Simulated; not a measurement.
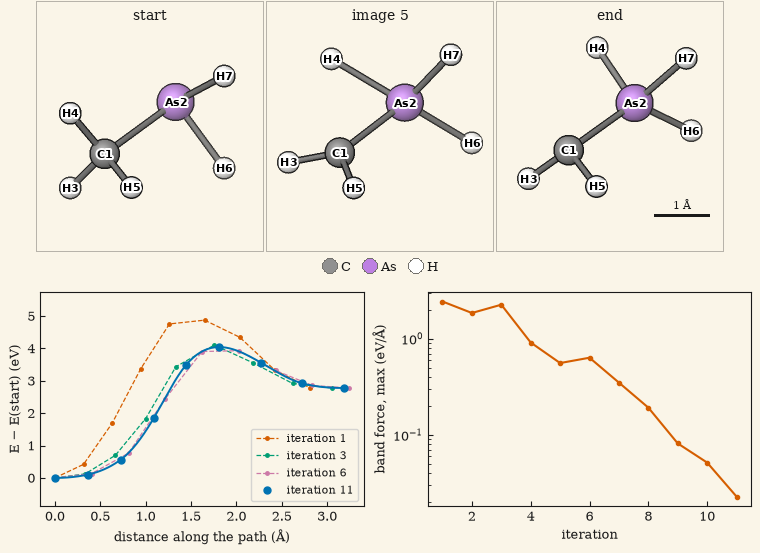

A nudged-elastic-band calculation for CH₅As. Images are numbered from 0 (start) to 8 (end). The plot follows the band through its iterations. Style: ball-and-stick. Shown from a free direction.

Computed with RKS r2SCAN-D4/def2-TZVP. Run with 7 movable images; climbing image; force threshold 0.05 eV/Å; iteration limit 60; starting path through a guess of the saddle point.

### How did the profile develop, and is the result final?

The result is final at these settings. The band converged in 11 iterations. The largest component of the band force went from 2.4 to 0.023 eV/Å. The climbing image converged on the top of the path. Its vibrational analysis gives one imaginary mode (1019i cm⁻¹), as a transition state must have. The first iteration put the highest image at 4.87 eV. The energy climbs by 4.04 eV to image 5 and then falls by 1.26 eV, so the end point sits at +2.78 eV.

Wall time of the runs: r2SCAN-D4/def2-TZVP vibrational analysis, 19 s; r2SCAN-D4/def2-TZVP path search (7 atoms), 59 s. They ran on 2 threads of AMD EPYC 9R45 (Zen 5). The times give a sense of scale, and aren't a controlled comparison. The hosts were shared, and the program was a development build.
